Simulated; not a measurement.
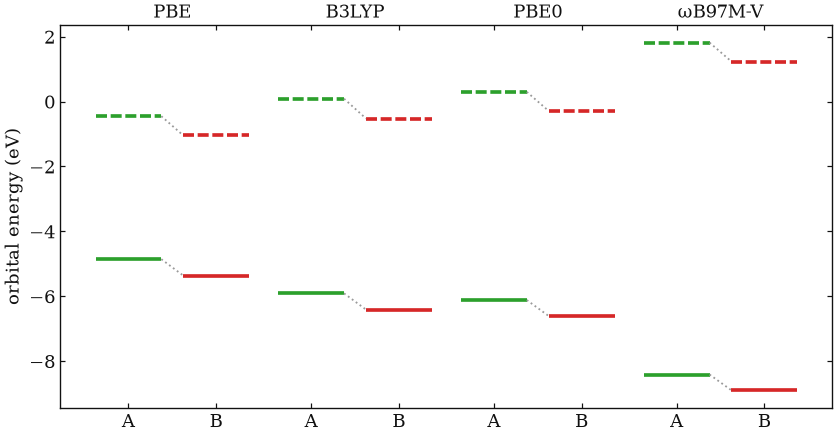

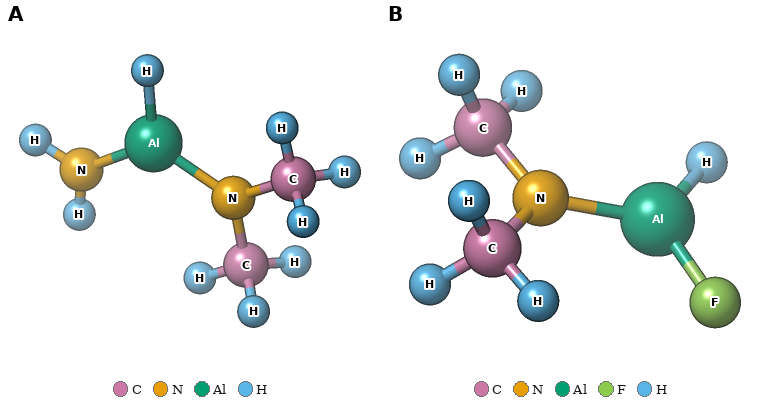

One change: A, C₂H₉AlN₂ (SMILES C[N](C)[AlH][NH2]), becomes B, C₂H₇AlFN (SMILES C[N](C)[AlH][F]). NH₂ on Al is replaced by F. HOMO (solid) and LUMO (dashed) computed in def2-TZVPP at PBE0-D4/def2-TZVP geometries, both minima by their frequencies, gas phase. Empty levels above zero depend strongly on the basis.

What does the change do to HOMO and LUMO?

PBE: the HOMO falls by 0.51 eV, the LUMO falls by 0.59 eV, and the separation goes from 4.41 to 4.32 eV. B3LYP: the HOMO falls by 0.50 eV, the LUMO falls by 0.61 eV, and the separation goes from 6.00 to 5.89 eV. PBE0: the HOMO falls by 0.49 eV, the LUMO falls by 0.59 eV, and the separation goes from 6.42 to 6.32 eV. ωB97M-V: the HOMO falls by 0.49 eV, the LUMO falls by 0.58 eV, and the separation goes from 10.23 to 10.14 eV.

Do the functionals agree on the effect?

They agree on the direction for both levels; the HOMO shift lies between −0.51 and −0.49 eV and the LUMO shift between −0.61 and −0.58 eV, while the separations themselves differ by up to 5.8 eV between functionals.

Caveats: one conformer of each flexible molecule.
